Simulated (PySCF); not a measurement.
# C4H3F3: saddle-point search

System: C4H3F3, SMILES C#C[C@@H](F)C(F)F.
Method: PBE0-D3(BJ)/def2-SVP saddle search from the GFN2-xTB point and Hessian, gas phase (PySCF 2.14.0).

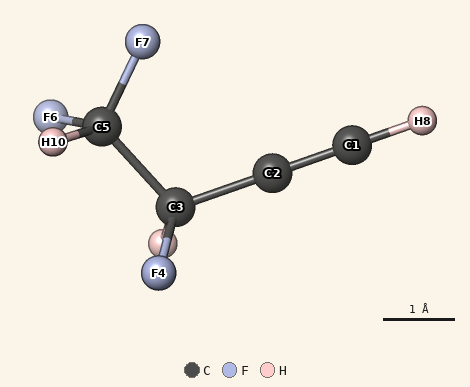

**Figure 1.** The structure as given in the input (ball-and-stick view, seen on its broad side; atoms are numbered from 1 in the order of the input). Bond lengths as drawn: C–C 1.20 to 1.55 Å, C–F 1.35 to 1.38 Å and C–H 1.05 to 1.10 Å.

**The input**
```
{"job": {"xc": "PBE0", "basis": "def2-SVP", "kind": "refine"}, "charge": 0, "multiplicity": 1}
C      2.231617     0.539718     0.237007
C      1.182865     0.088476    -0.118788
C     -0.088368    -0.487604    -0.514662
F     -0.075912    -1.855992    -0.330905
C     -1.278098     0.084951     0.291757
F     -2.118507     0.757304    -0.527477
F     -0.889839     0.965540     1.235534
H      3.151414     0.949539     0.531842
H     -0.271781    -0.318853    -1.586032
H     -1.843390    -0.723079     0.781724
```

The first line tells a small driver script what to run in PySCF; the rest is the geometry in Å.

Run as:
```bash
OMP_NUM_THREADS=1 python <driver script> task.json out
```

**What the program printed**
```
step      E/eV     max force
  0    -12322.86121   1.2168
  1    -12322.90326   0.2911
  2    -12322.90538   0.0844
  3    -12322.90515   0.0544
  4    -12322.90519   0.0526
  5    -12322.90520   0.0164
  6    -12322.90524   0.0181
  7    -12322.90524   0.0020
```

**Trajectory as extended XYZ (Å, eV, eV/Å), 8 frames, from step=0 to step=7**
```
10
Properties=species:S:1:pos:R:3:forces:R:3 step=0 energy=-12322.86121
C     2.2316    0.5397    0.2370    0.2880   0.1520  -0.0020
C     1.1829    0.0885   -0.1188   -1.0660  -0.5090  -0.2920
C    -0.0884   -0.4876   -0.5147   -0.1380  -0.3270   0.1440
F    -0.0759   -1.8560   -0.3309   -0.0440   0.1300   0.0850
C    -1.2781    0.0850    0.2918   -0.3130   0.6300   0.0740
F    -2.1185    0.7573   -0.5275    0.1590  -0.2100  -0.1360
F    -0.8898    0.9655    1.2355    0.1410  -0.2730  -0.0930
H     3.1514    0.9495    0.5318    0.9690   0.4180   0.3310
H    -0.2718   -0.3189   -1.5860   -0.1150   0.1980  -0.0610
H    -1.8434   -0.7231    0.7817    0.1180  -0.2090  -0.0500
10
Properties=species:S:1:pos:R:3:forces:R:3 step=1 energy=-12322.90326
C     2.2603    0.5289    0.2263    0.0990   0.0260   0.0850
C     1.1867    0.0740   -0.0796   -0.2440  -0.0980  -0.1250
C    -0.0932   -0.4740   -0.5011   -0.1000  -0.0530   0.0230
F    -0.1072   -1.8426   -0.3568   -0.0330   0.0510   0.0060
C    -1.2957    0.0904    0.2944   -0.0590   0.0570  -0.0420
F    -2.1667    0.6751   -0.5577    0.1260  -0.0990   0.0920
F    -0.9206    1.0120    1.1963   -0.0270  -0.0610  -0.0880
H     3.2049    0.9268    0.5318    0.2000   0.0950   0.0330
H    -0.2660   -0.2473   -1.5687   -0.0120   0.0410   0.0570
H    -1.8026   -0.7431    0.8150    0.0490   0.0410  -0.0420
10
Properties=species:S:1:pos:R:3:forces:R:3 step=2 energy=-12322.90538
C     2.2618    0.5325    0.2279    0.0430   0.0120   0.0130
C     1.1882    0.0714   -0.0801   -0.0160  -0.0090   0.0080
C    -0.0948   -0.4795   -0.4926   -0.0200   0.0200  -0.0240
F    -0.1140   -1.8453   -0.3431    0.0020  -0.0090  -0.0030
C    -1.2978    0.0896    0.2931    0.0620  -0.0550  -0.0160
F    -2.1440    0.6916   -0.5631   -0.0530   0.0300  -0.0340
F    -0.9255    0.9918    1.2107    0.0070   0.0430   0.0280
H     3.2141    0.9427    0.5139   -0.0210  -0.0070  -0.0070
H    -0.2699   -0.2492   -1.5585    0.0010  -0.0070   0.0190
H    -1.8181   -0.7455    0.7918   -0.0060  -0.0170   0.0160
10
Properties=species:S:1:pos:R:3:forces:R:3 step=3 energy=-12322.90515
C     2.2617    0.5356    0.2232   -0.0480  -0.0230   0.0070
C     1.1875    0.0704   -0.0789    0.0460   0.0260  -0.0130
C    -0.0949   -0.4823   -0.4917    0.0040  -0.0080   0.0230
F    -0.1128   -1.8480   -0.3358   -0.0020   0.0040  -0.0010
C    -1.2965    0.0896    0.2919   -0.0340   0.0060   0.0010
F    -2.1359    0.7080   -0.5633    0.0240  -0.0140   0.0240
F    -0.9227    0.9813    1.2213   -0.0070  -0.0090  -0.0220
H     3.2110    0.9503    0.5105    0.0050   0.0000  -0.0070
H    -0.2704   -0.2586   -1.5578    0.0030   0.0080  -0.0120
H    -1.8270   -0.7465    0.7806    0.0090   0.0120  -0.0010
10
Properties=species:S:1:pos:R:3:forces:R:3 step=4 energy=-12322.90519
C     2.2595    0.5352    0.2274    0.0470   0.0230  -0.0050
C     1.1877    0.0727   -0.0841   -0.0400  -0.0190   0.0100
C    -0.0950   -0.4825   -0.4923   -0.0010   0.0060  -0.0110
F    -0.1109   -1.8476   -0.3335    0.0000  -0.0050   0.0000
C    -1.2967    0.0896    0.2919    0.0130  -0.0020   0.0010
F    -2.1342    0.7100   -0.5621   -0.0060  -0.0010  -0.0010
F    -0.9213    0.9796    1.2216   -0.0040   0.0030   0.0010
H     3.2103    0.9500    0.5103   -0.0070  -0.0060   0.0030
H    -0.2721   -0.2606   -1.5590   -0.0030  -0.0010   0.0010
H    -1.8274   -0.7463    0.7799    0.0000   0.0010   0.0010
10
Properties=species:S:1:pos:R:3:forces:R:3 step=5 energy=-12322.90520
C     2.2594    0.5366    0.2248   -0.0120  -0.0080   0.0000
C     1.1865    0.0739   -0.0846    0.0150   0.0060  -0.0030
C    -0.0952   -0.4825   -0.4936   -0.0030  -0.0010   0.0120
F    -0.1090   -1.8475   -0.3321   -0.0050  -0.0030  -0.0030
C    -1.2960    0.0898    0.2916    0.0000  -0.0060  -0.0010
F    -2.1339    0.7115   -0.5611   -0.0050   0.0000  -0.0040
F    -0.9197    0.9788    1.2219   -0.0010   0.0050   0.0020
H     3.2092    0.9485    0.5140    0.0060   0.0030  -0.0040
H    -0.2742   -0.2631   -1.5604    0.0040   0.0040   0.0000
H    -1.8271   -0.7459    0.7794    0.0010   0.0000   0.0010
10
Properties=species:S:1:pos:R:3:forces:R:3 step=6 energy=-12322.90524
C     2.2608    0.5373    0.2234   -0.0160  -0.0060  -0.0060
C     1.1872    0.0737   -0.0824    0.0130   0.0060   0.0050
C    -0.0948   -0.4833   -0.4905   -0.0020  -0.0010  -0.0040
F    -0.1093   -1.8482   -0.3287    0.0000   0.0020   0.0000
C    -1.2974    0.0893    0.2915   -0.0010   0.0060   0.0000
F    -2.1296    0.7170   -0.5627    0.0020  -0.0030   0.0010
F    -0.9233    0.9736    1.2273    0.0000  -0.0020  -0.0010
H     3.2114    0.9515    0.5069    0.0020   0.0000   0.0000
H    -0.2717   -0.2639   -1.5579    0.0000  -0.0010   0.0030
H    -1.8333   -0.7470    0.7732    0.0010   0.0010   0.0000
10
Properties=species:S:1:pos:R:3:forces:R:3 step=7 energy=-12322.90524
C     2.2606    0.5376    0.2232    0.0000  -0.0010  -0.0010
C     1.1871    0.0740   -0.0825    0.0000   0.0010   0.0000
C    -0.0948   -0.4833   -0.4905    0.0010   0.0000   0.0010
F    -0.1090   -1.8481   -0.3282    0.0000   0.0000   0.0000
C    -1.2975    0.0894    0.2914    0.0000  -0.0020   0.0000
F    -2.1292    0.7176   -0.5628    0.0000   0.0010   0.0010
F    -0.9233    0.9729    1.2279    0.0000   0.0000   0.0000
H     3.2114    0.9513    0.5067    0.0000   0.0000  -0.0010
H    -0.2718   -0.2644   -1.5578   -0.0010   0.0000  -0.0010
H    -1.8335   -0.7470    0.7725    0.0000   0.0010   0.0000
```

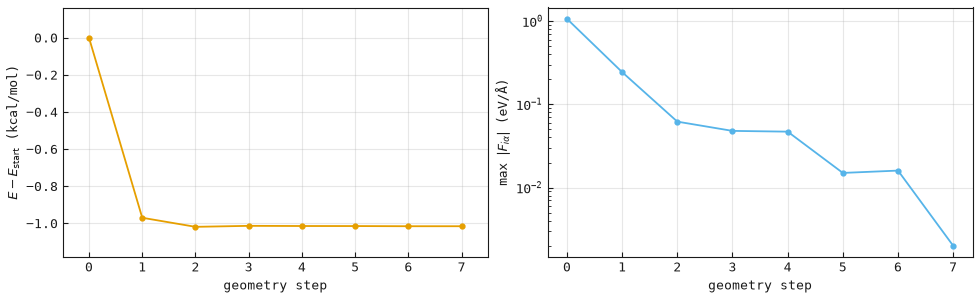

**Figure 2.** Progress of the saddle-point search, step by step (steps are counted from 0).

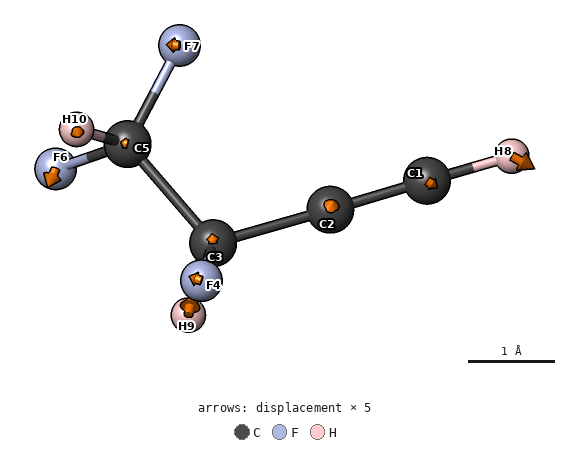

**Figure 3.** The starting structure with the displacements as orange arrows, magnified 5 times (ball-and-stick view, seen at a tilt). The two geometries are laid on each other by the best rigid fit. After 7 geometry steps the energy has fallen by 1.02 kcal/mol. Largest force component: 1.1 eV/Å at the start, 0.002 eV/Å at the end. The atom that moves furthest after the best rigid fit is H8 (0.065 Å). By element the largest moves are H 0.065 Å, F 0.054 Å, C 0.039 Å. Among the contacts that change: C1–H8 1.049 → 1.075 Å, C1–C2 1.196 → 1.209 Å, C5–F7 1.348 → 1.341 Å, C3–F4 1.381 → 1.374 Å. Among the angles that change: C3–C5–H10 110.8° → 108.5°. (Atoms are counted from 1 in the order of the input.)

**Summary**

| quantity | value |
| --- | --- |
| outcome | converged |
| total energy | −452.858419 hartree |
| hardware | 1 CPU thread, shared host |
| wall time | 2.5 min |
| peak memory | 0.55 GiB |

Hardware used: one thread of Intel Xeon at 2.5 GHz. The machine was shared with other jobs.
